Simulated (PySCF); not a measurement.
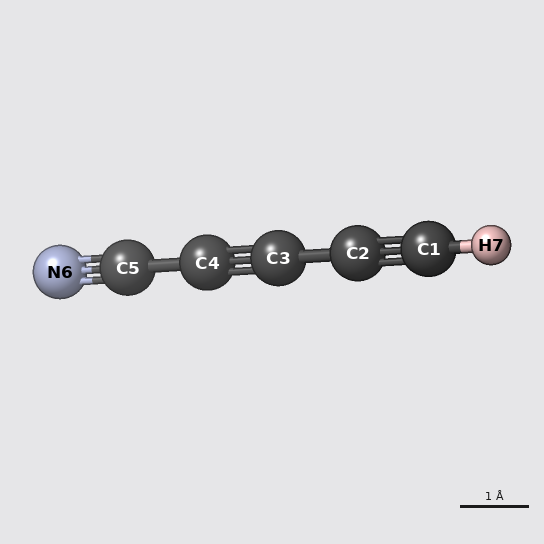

The atoms are numbered. Computed geometry: PBE0-D3(BJ)/def2-SVP optimisation. No frequency run is at hand to confirm it as a minimum.

Give these bond angles: C2–C1–H7, C1–C2–C3, C2–C3–C4, C3–C4–C5, C4–C5–N6.

```
   angle  degrees
C2–C1–H7    180.0
C1–C2–C3    180.0
C2–C3–C4    180.0
C3–C4–C5    179.9
C4–C5–N6    180.0
```

Time and hardware: the PBE0-D3(BJ)/def2-SVP geometry optimisation behind this (7 atoms in its input) took 14 s of wall time on one thread (processor not recorded).
